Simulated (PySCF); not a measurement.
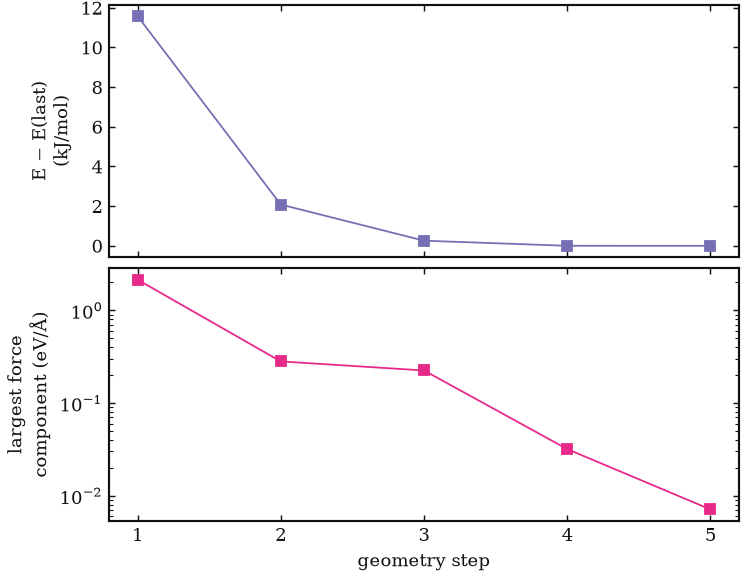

History of a geometry optimisation. The start has point group C2v.

The run: IrS3- molecule (charge −1), by PySCF, RKS-based PBE0, Ir def2-SVPD with ECP60, S def2-SVPD; non-relativistic Hamiltonian with scalar-relativistic core potentials; density fitting.

Question: How did it end, and what did it gain?

Answer: The optimisation met its thresholds at geometry 5, counting the start as the first. The energy fell by about 12 kJ/mol from the first step to the last. The largest force component goes from about 2.1 eV/Å at the start to 7 × 10⁻³ eV/Å at the end.

Run time: the PySCF run behind this (4 atoms in its input) needed 8.4 s (wall time) on 4 threads (processor not recorded).
